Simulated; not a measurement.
# Ba on W(110): the work function

The potential energy of an electron, averaged over planes parallel to the surface, for a clean slab of W(110) and one with Ba on its upper face (PBE). Zero is each slab's Fermi level.

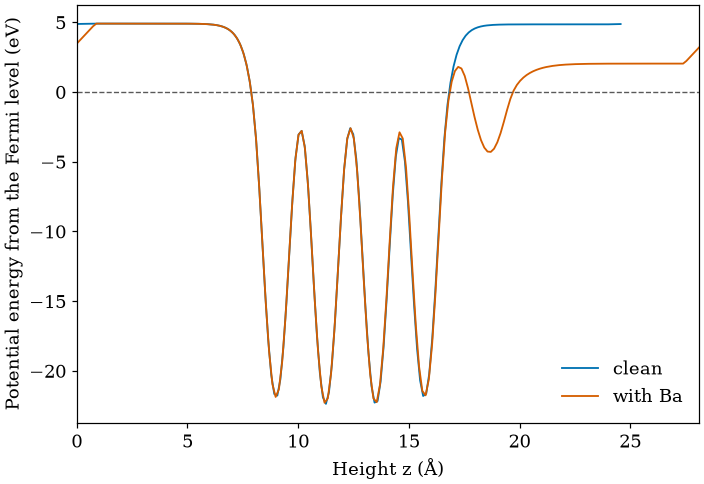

There is one Ba atom to 28.2 Å² of surface. Ba lowers the work function of the covered face from 4.84 to 2.03 eV; the bare lower face of the same slab stays at 4.90 eV. A drop means that the layer carries a dipole with its positive end outwards, of 0.44 e Å for each adsorbate. The slopes at the cell's edges are the counter-step of the dipole correction.

Values given without a source come from calculations.

Measured cost of the runs behind these results (PBE, cutoff 420 eV), all on 4 threads of Intel Xeon Platinum 8375C at 2.90GHz (Ice Lake), shared host:

| run | formula | atoms | k-mesh | wall time |
| --- | --- | --- | --- | --- |
| relaxation of atoms | W | 4 | 12×12×1 | 22 s |
| relaxation of atoms and DOS | BaW16 | 17 | 6×6×1 | 5.7 min |
